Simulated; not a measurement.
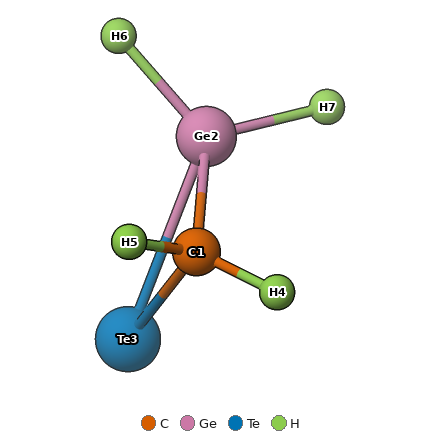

The system is CH₄GeTe (SMILES [CH2]1[GeH2][Te]1) with the probe H2O; the picture shows it without the atoms that are moved over the map. The probe is moved over a plane parallel to the molecule's main plane, 3.59 Å above it. The first coordinate is: x of the probe's O atom; the second: y of the probe's O atom. Nothing is relaxed (molecule and probe rigid, the probe upright with O nearest the plane). The grid has 9 × 9 points. All energies are given in meV relative to molecule and probe far apart, each relaxed in its own basis (no counterpoise correction). All numbers below come from RKS PBE0-D4/def2-SVPD.

Range: x of the probe's O atom from −2.64 to 2.64 Å; y of the probe's O atom from −2.64 to 2.64 Å.

### What landscape does the calculation give?

The lowest grid point is at x of the probe's O atom = 0.66 Å, y of the probe's O atom = −0.66 Å, −103 meV from molecule and probe far apart, each relaxed in its own basis (no counterpoise correction). The bottom of the well lies between grid points, at about x of the probe's O atom = 0.96 Å, y of the probe's O atom = −0.80 Å, about 3.2 meV lower on the interpolated surface. It is the only kind of minimum in the scanned range. The highest grid point, x of the probe's O atom = −1.98 Å, y of the probe's O atom = 0.66 Å, lies 162 meV above the lowest. Fitted over the points near the minimum, the curvatures are about 0.027 and 0.055 eV/Å² along the soft and the stiff direction.

| y of the probe's O atom ↓, x of the probe's O atom → | −2.64 | −1.98 | −1.32 | −0.66 | 0.00 | 0.66 | 1.32 | 1.98 | 2.64 |
| --- | --- | --- | --- | --- | --- | --- | --- | --- | --- |
| 2.64 | 6 | 11 | 8 | −7 | −28 | −47 | −59 | −65 | −61 |
| 1.98 | 12 | 24 | 21 | −2 | −33 | −53 | −61 | −69 | −70 |
| 1.32 | 23 | 44 | 42 | 7 | −38 | −58 | −58 | −64 | −71 |
| 0.66 | 32 | 59 | 56 | 10 | −47 | −74 | −71 | −70 | −71 |
| 0.00 | 33 | 57 | 49 | −2 | −61 | −93 | −93 | −83 | −72 |
| −0.66 | 23 | 37 | 23 | −23 | −74 | −103 | −103 | −87 | −68 |
| −1.32 | 11 | 13 | −5 | −43 | −81 | −101 | −99 | −81 | −59 |
| −1.98 | 4 | −2 | −21 | −51 | −80 | −94 | −88 | −69 | −49 |
| −2.64 | 1 | −7 | −23 | −47 | −70 | −79 | −72 | −55 | −38 |

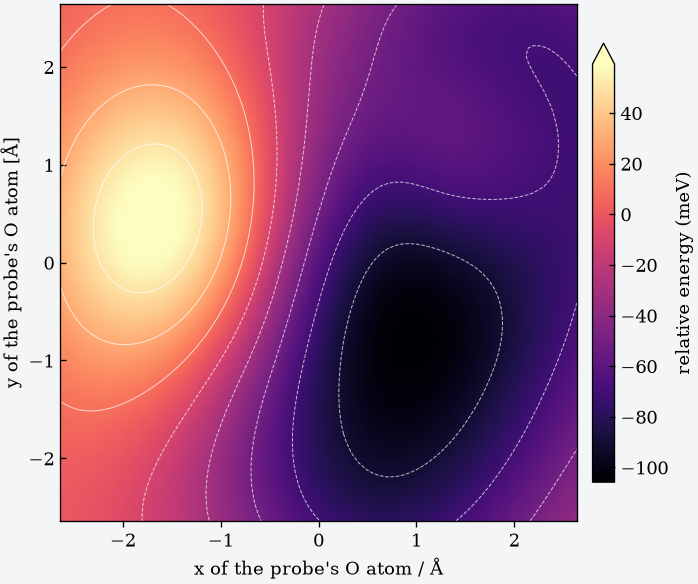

The picture shows a smooth colour map with a few white contour lines, one colour for all values above the top of the scale. Between grid points the surface is interpolated.

Time for the 81 points that were run: 37 min on 1 thread of Arm Neoverse N1 (shared host).
